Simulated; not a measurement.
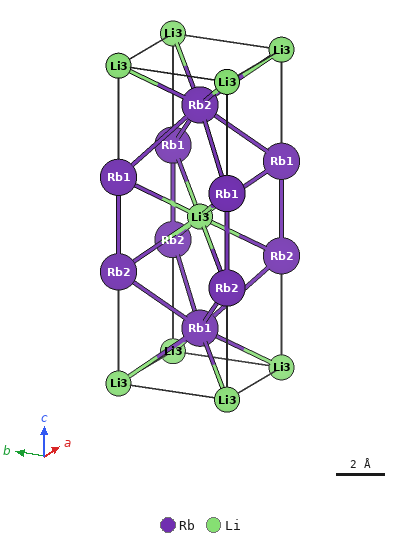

Figure 1. The starting structure (ball-and-stick view of the cell 2 times as large as that of the calculation, set on its symmetry axes, seen at an oblique angle; atoms are numbered from 1 in the order of the input).

## Geometry relaxation of Rb₂Li (part 1 of 2)

Rb₂Li (I4/mmm, 3 atoms in the cell), computed with DFT, PBE, plane waves, PAW.

The structure was built on a prototype by a generator; it need not be a known phase. The run did not end well. Figures and captions count atoms from 1; the log counts them from 0 in places.

### Input file
```yaml
crystal:
  lattice:
    - [-2.5815187802, 2.5815187802, 7.0747636763]
    - [2.5815187802, -2.5815187802, 7.0747636763]
    - [2.5815187802, 2.5815187802, -7.0747636763]
  atoms:
    - { symbol: Rb, position: [0.6486934539, 0.6486934539, 0.0] }
    - { symbol: Rb, position: [0.3513065461, 0.3513065461, 0.0] }
    - { symbol: Li, position: [0.0, 0.0, 0.0] }
basis:
  ecutwfc: 420
kpoints:
  mp_grid: { grid: [12, 12, 12] }
hamiltonian:
  xc: pbe
scf:
  occupations: { method: gaussian, width: 0.1 }
  algorithm: direct_min
  initial_density: { chi_scale: 0.1 }
output:
  forces: true
  eigenvalues: true
  stress: true
relax:
  adjacent_minimum: "off"
  f_tol: 0.01
  max_steps: 80
  cell: { stress_tol: 0.05 }
accuracy: medium
```

Run on 1 thread of Intel Xeon (Granite Rapids), 176 GiB of memory available, shared host.

Launched with:
```bash
dft run input.yaml --threads 1 --pin off --max-ram 2560MiB --backend cpu --events-out ev --progress --plain --runs-dir out
```

### The program's output
```
basis.fft_grid_basis auto: the FFT boxes are laid along the combinations [[1, 0, 1], [0, 1, 1], [0, 0, 1]] of the cell's own vectors, 5.163, 5.163 and 7.961 Å long. The dense box has 36×36×54 points. Along the cell's own vectors, as sized, it would have 54×54×54, 2.25 times as many. Of the 16 symmetry operations that the crystal satisfies within crystal.symmetry.tolerance (time reversal apart; of a slab, those that keep its plane) the dense box along the cell's own vectors carries 16, and the one as laid loses 12 of those. basis.fft_grid_basis: typed keeps the cell's own vectors: state it where this run's energies or levels are differenced outside the engine with another run's, or held beside a run that keeps those vectors.
Engine: dft, x86_64-unknown-linux-gnu
Pseudopotentials: kind: paw
Pseudopotential: Rb, paw, valence charge 9, recommended cutoff 420 eV (normal), Rb.paw
Pseudopotential: Li, paw, valence charge 3, recommended cutoff 420 eV (normal), Li.paw
Functional definition: PBE
  parameter kappa = 0.804
  parameter beta = 0.06672455060314922
  exchange = pbe_x(kappa = kappa, mu = beta*pi^2/3)
  correlation = pbe_c(beta = beta)
Crystal: 3 atoms, lattice volume = 188.592 Å³
Basis set: ecut = 420 eV, 3671 PW (Γ), FFT grids on a1+a3, a2+a3, a3, exchange–correlation on 72×72×108 points (8 copies of the dense FFT grid, shifted against one another)
Bands: 15, of which v1, the nominal top of the filled ones, is band 11 counted from 1 (10 counted from 0)
Symmetry: 16 space group operations
Space group: I4/mmm (ITA 139), of the structure as read, at distance tolerance 5.7e-5 Å
k-points: 163 of 1728
Non-local potential: Rb, projectors of the file, l = 0: 3, l = 1: 2, l = 2: 2
Non-local potential: Li, projectors of the file, l = 0: 3, l = 1: 2, l = 2: 1
PAW form: soft (Blöchl's): semilocal exchange-correlation on the pseudo side does not see the compensation charge
PAW one-centre angular grid: Rb, 110 points (default); XC on 64 Gauss nodes
PAW one-centre angular grid: Li, 110 points (default); XC on 64 Gauss nodes
Initial density: superposition of atomic densities (chi_scale 0.1, normalization cell, long waves kept (reshape's long-wave potential 0.00 eV rms))
Initial wavefunctions: pseudopotential atomic-orbital guess
Functional: x = pbe(κ = 0.804, μ = 0.2195149727645171), c = pbe(β = 0.06672455060314922)
iter 1 solved again at ethr=1.31e-3 eV; its pass at ethr=1.00e-1 eV (dr2=2.75e-1 eV) is discarded
SCF iter   1: F=—  HF=-6739.017647 eV  |F-HF|=—  |Δ(HF+E_count)|=         —  Δρ=4.79e-3  dr2=2.82e-1  ethr=1.31e-3  ⟨swp⟩=7.4  Hψ=16039  notcnv=0
preconditioner: auto → Kerker (q_TF=auto, 1.892 Å⁻¹)  [metal: Δε(μ)=0.013 eV  Ē_g=2.363 eV  σ=0.100 eV  W_gap=0.07  n_scr=24 (ndim 8)  ℏωp=4.7 eV  f_vac=0.000  D(μ)=2.08/eV (n_scr^D=10)]
iter 2 solved again at ethr=1.13e-4 eV; its pass at ethr=1.31e-3 eV (dr2=2.36e-2 eV) is discarded
SCF iter   2: F=—  HF=-6738.950790 eV  |F-HF|=—  |Δ(HF+E_count)|=   6.69e-2  Δρ=2.80e-3  dr2=2.40e-2  ethr=1.13e-4  ⟨swp⟩=2.7  Hψ=11657  notcnv=0  defer=4
SCF iter   3: F=—  HF=-6738.941009 eV  |F-HF|=—  |Δ(HF+E_count)|=   9.78e-3  Δρ=3.95e-4  dr2=6.45e-4  ethr=1.13e-4  ⟨swp⟩=2.4  Hψ=4483  notcnv=0  defer=3
SCF iter   4: F=—  HF=-6738.940853 eV  |F-HF|=—  |Δ(HF+E_count)|=   1.56e-4  Δρ=6.08e-5  dr2=1.22e-5  ethr=3.07e-6  ⟨swp⟩=3.4  Hψ=4640  notcnv=0  defer=2
SCF iter   5: F=—  HF=-6738.940852 eV  |F-HF|=—  |Δ(HF+E_count)|=   1.02e-6  Δρ=1.67e-5  dr2=6.60e-7  ethr=5.80e-8  ⟨swp⟩=3.8  Hψ=5666  notcnv=0  defer=3
SCF iter   6: F=—  HF=-6738.940852 eV  |F-HF|=—  |Δ(HF+E_count)|=   1.35e-7  Δρ=4.23e-6  dr2=3.49e-8  ethr=3.14e-9  ⟨swp⟩=3.3  Hψ=5873  notcnv=0  defer=2
SCF iter   7: F=-6738.940852 eV  HF=-6738.940852 eV  |F-HF|=1.06e-10  |Δ(HF+E_count)|=   1.16e-8  Δρ=2.33e-7  dr2=1.35e-10  ethr=1.66e-10  ⟨swp⟩=3.0  Hψ=4466  notcnv=0  defer=2
the search or the solves at the SCF's close seem to have found levels that the self-consistency loop had missed (the run counts 1). By its estimate they hold under 1e-12 electrons; where the run keeps them, the occupations were computed again with them
SCF 1 converged in 7 iterations: F = -6738.940852 eV  dr2 = 1.35e-10
  Residual-converged pass: ⟨swp⟩=3.5  Hψ=5971  notcnv=0  max |occ|·‖R‖ = 6.6e-6 eV (tolerance 6.7e-6 eV)  dr2=1.50e-10  dr2_onsite=1.15e-11  max |Δocc| = 2.5e-8
  greatest PAW one-centre occupation: 1.000 electrons in one spin orbital (limit 2), on the Li atom at site 2 (counted from 0), in its partial waves of l = 0
relax step   1: F+E_penalty+E_count = -6738.94085214 eV  Δ(F+E_penalty+E_count) = +0.000e0 eV  max|allowed force component| = 4.466e-4 eV/Å  Δτ_max = 0.0000 Å  P = +0.076 GPa  Ω = 188.592 Å³  (7 SCF iters, dr2 threshold 1.00e-7 eV, accepted)
Crystal: 3 atoms, lattice volume = 189.190 Å³
Basis set: ecut = 420 eV, 3687 PW (Γ), FFT grids on a1+a3, a2+a3, a3, exchange–correlation on 72×72×108 points (8 copies of the dense FFT grid, shifted against one another)
Initial density: handed on by an earlier stage of this run
Initial wavefunctions: those handed on with the density
iter 1 solved again at ethr=3.05e-7 eV; its pass at ethr=1.00e-1 eV (dr2=6.41e-5 eV) is discarded
SCF iter   1: F=—  HF=-6738.942261 eV  |F-HF|=—  |Δ(HF+E_count)|=         —  Δρ=4.16e-5  dr2=1.61e-5  ethr=3.05e-7  ⟨swp⟩=9.4  Hψ=16017  notcnv=0
preconditioner: auto → Kerker (q_TF=auto, 1.891 Å⁻¹)  [metal: Δε(μ)=0.012 eV  Ē_g=2.298 eV  σ=0.100 eV  W_gap=0.07  n_scr=24 (ndim 8)  ℏωp=4.7 eV  f_vac=0.000  D(μ)=2.18/eV (n_scr^D=10)]
SCF iter   2: F=—  HF=-6738.942259 eV  |F-HF|=—  |Δ(HF+E_count)|=   2.28e-6  Δρ=2.55e-5  dr2=2.57e-6  ethr=7.67e-8  ⟨swp⟩=3.4  Hψ=5562  notcnv=0
iter 3 solved again at ethr=5.21e-11 eV; its pass at ethr=1.23e-8 eV (dr2=1.09e-8 eV) is discarded
SCF iter   3: F=-6738.942258 eV  HF=-6738.942258 eV  |F-HF|=1.07e-8  |Δ(HF+E_count)|=   8.68e-7  Δρ=2.96e-6  dr2=1.90e-8  ethr=5.21e-11  ⟨swp⟩=4.6  Hψ=10582  notcnv=0
eigensolver tolerance schedule calibrated: the retry pair's looser diagonalisation under-reported the residual by θ = 0.42 (0.18/decade); ethr = c·dr2/N_el runs at the constant in force after the calibration composes with the one it found (an armed cap, an earlier calibration), c = 3.1e-2
SCF 2 converged in 3 iterations: F = -6738.942258 eV  dr2 = 1.90e-8
  Residual-converged pass: ⟨swp⟩=2.9  Hψ=3918  notcnv=0  max |occ|·‖R‖ = 8.4e-6 eV (tolerance 8.4e-6 eV)  dr2=1.90e-8  dr2_onsite=2.09e-9  max |Δocc| = 6.7e-11
relax step   2: F+E_penalty+E_count = -6738.94225809 eV  Δ(F+E_penalty+E_count) = -1.406e-3 eV  max|allowed force component| = 3.548e-3 eV/Å  Δτ_max = 0.0014 Å  P = +0.063 GPa  Ω = 189.190 Å³  energy of the carried Pulay correction = -9.462e-7 eV  (3 SCF iters, dr2 threshold 1.58e-7 eV, accepted)
Crystal: 3 atoms, lattice volume = 194.216 Å³
Basis set: ecut = 420 eV, 3777 PW (Γ), FFT grids on a1+a3, a2+a3, a3, exchange–correlation on 72×72×108 points (8 copies of the dense FFT grid, shifted against one another)
iter 1 solved again at ethr=2.60e-5 eV; its pass at ethr=1.00e-1 eV (dr2=5.45e-3 eV) is discarded
SCF iter   1: F=—  HF=-6738.952896 eV  |F-HF|=—  |Δ(HF+E_count)|=         —  Δρ=3.68e-4  dr2=6.62e-4  ethr=2.60e-5  ⟨swp⟩=9.9  Hψ=17104  notcnv=0
preconditioner: auto → Kerker (q_TF=auto, 1.883 Å⁻¹)  [metal: Δε(μ)=0.007 eV  Ē_g=2.284 eV  σ=0.100 eV  W_gap=0.04  n_scr=24 (ndim 8)  ℏωp=4.6 eV  f_vac=0.000  D(μ)=2.41/eV (n_scr^D=10)]
SCF iter   2: F=—  HF=-6738.952914 eV  |F-HF|=—  |Δ(HF+E_count)|=   1.78e-5  Δρ=2.05e-4  dr2=1.14e-4  ethr=3.15e-6  ⟨swp⟩=3.3  Hψ=5518  notcnv=0
iter 3 solved again at ethr=5.02e-9 eV; its pass at ethr=5.45e-7 eV (dr2=1.05e-6 eV) is discarded
SCF iter   3: F=—  HF=-6738.952871 eV  |F-HF|=—  |Δ(HF+E_count)|=   4.22e-5  Δρ=2.39e-5  dr2=1.68e-6  ethr=5.02e-9  ⟨swp⟩=4.6  Hψ=10677  notcnv=0
eigensolver tolerance schedule calibrated: the retry pair's looser diagonalisation under-reported the residual by θ = 0.37 (0.18/decade); ethr = c·dr2/N_el runs at the constant in force after the calibration composes with the one it found (an armed cap, an earlier calibration), c = 3.0e-2
SCF iter   4: F=—  HF=-6738.952871 eV  |F-HF|=—  |Δ(HF+E_count)|=   3.58e-7  Δρ=3.95e-6  dr2=5.10e-8  ethr=2.40e-9  ⟨swp⟩=3.5  Hψ=5499  notcnv=0
SCF iter   5: F=-6738.952871 eV  HF=-6738.952871 eV  |F-HF|=1.76e-9  |Δ(HF+E_count)|=   1.42e-8  Δρ=8.97e-7  dr2=2.66e-9  ethr=7.29e-11  ⟨swp⟩=3.9  Hψ=6029  notcnv=0
the search or the solves at the SCF's close seem to have found levels that the self-consistency loop had missed (the run counts 2). By its estimate they hold under 1e-12 electrons; where the run keeps them, the occupations were computed again with them
SCF 3 converged in 5 iterations: F = -6738.952871 eV  dr2 = 2.66e-9
  Residual-converged pass: ⟨swp⟩=2.9  Hψ=4403  notcnv=0  max |occ|·‖R‖ = 7.6e-6 eV (tolerance 7.6e-6 eV)  dr2=2.73e-9  dr2_onsite=1.23e-10  max |Δocc| = 6.6e-10
relax step   3: F+E_penalty+E_count = -6738.95287099 eV  Δ(F+E_penalty+E_count) = -1.061e-2 eV  max|allowed force component| = 1.428e-2 eV/Å  Δτ_max = 0.0607 Å  P = -0.020 GPa  Ω = 194.216 Å³  energy of the carried Pulay correction = -8.627e-6 eV  (5 SCF iters, dr2 threshold 1.29e-7 eV, accepted)
Crystal: 3 atoms, lattice volume = 196.935 Å³
Basis set: ecut = 420 eV, 3879 PW (Γ), FFT grids on a1+a3, a2+a3, a3, exchange–correlation on 72×72×108 points (8 copies of the dense FFT grid, shifted against one another)
iter 1 solved again at ethr=2.23e-5 eV; its pass at ethr=1.00e-1 eV (dr2=4.69e-3 eV) is discarded
SCF iter   1: F=—  HF=-6738.961118 eV  |F-HF|=—  |Δ(HF+E_count)|=         —  Δρ=3.21e-4  dr2=8.90e-4  ethr=2.23e-5  ⟨swp⟩=9.6  Hψ=16804  notcnv=0
preconditioner: auto → Kerker (q_TF=auto, 1.879 Å⁻¹)  [metal: Δε(μ)=0.001 eV  Ē_g=2.279 eV  σ=0.100 eV  W_gap=0.01  n_scr=24 (ndim 8)  ℏωp=4.6 eV  f_vac=0.000  D(μ)=2.59/eV (n_scr^D=10)]
SCF iter   2: F=—  HF=-6738.961102 eV  |F-HF|=—  |Δ(HF+E_count)|=   1.62e-5  Δρ=2.00e-4  dr2=1.54e-4  ethr=4.24e-6  ⟨swp⟩=3.7  Hψ=5613  notcnv=0  defer=2
iter 3 solved again at ethr=4.28e-9 eV; its pass at ethr=7.33e-7 eV (dr2=8.99e-7 eV) is discarded
SCF iter   3: F=—  HF=-6738.961054 eV  |F-HF|=—  |Δ(HF+E_count)|=   4.77e-5  Δρ=2.48e-5  dr2=1.68e-6  ethr=4.28e-9  ⟨swp⟩=4.7  Hψ=10528  notcnv=0
eigensolver tolerance schedule calibrated: the retry pair's looser diagonalisation under-reported the residual by θ = 0.47 (0.21/decade); ethr = c·dr2/N_el runs at the constant in force after the calibration composes with the one it found (an armed cap, an earlier calibration), c = 2.3e-2
SCF iter   4: F=-6738.961054 eV  HF=-6738.961054 eV  |F-HF|=4.64e-11  |Δ(HF+E_count)|=   4.13e-7  Δρ=1.06e-6  dr2=3.18e-9  ethr=1.84e-9  ⟨swp⟩=3.3  Hψ=4577  notcnv=0  defer=1
the search or the solves at the SCF's close seem to have found levels that the self-consistency loop had missed (the run counts 7). By its estimate they hold under 1e-12 electrons; where the run keeps them, the occupations were computed again with them
SCF 4 converged in 4 iterations: F = -6738.961054 eV  dr2 = 3.18e-9
  Residual-converged pass: ⟨swp⟩=4.5  Hψ=7174  notcnv=0  max |occ|·‖R‖ = 4.0e-6 eV (tolerance 4.1e-6 eV)  dr2=4.62e-9  dr2_onsite=4.17e-10  max |Δocc| = 6.6e-9
relax step   4: F+E_penalty+E_count = -6738.96105392 eV  Δ(F+E_penalty+E_count) = -8.183e-3 eV  max|allowed force component| = 5.604e-3 eV/Å  Δτ_max = 0.0226 Å  P = -0.061 GPa  Ω = 196.935 Å³  energy of the carried Pulay correction = -1.233e-5 eV  (4 SCF iters, dr2 threshold 3.73e-8 eV, accepted)
```

The run behind this (3 atoms in its input) was stopped at its time limit after 3.5 min of wall time on one thread of Intel Xeon 6975P-C (Granite Rapids). The machine was shared with other jobs. The program was a development build.
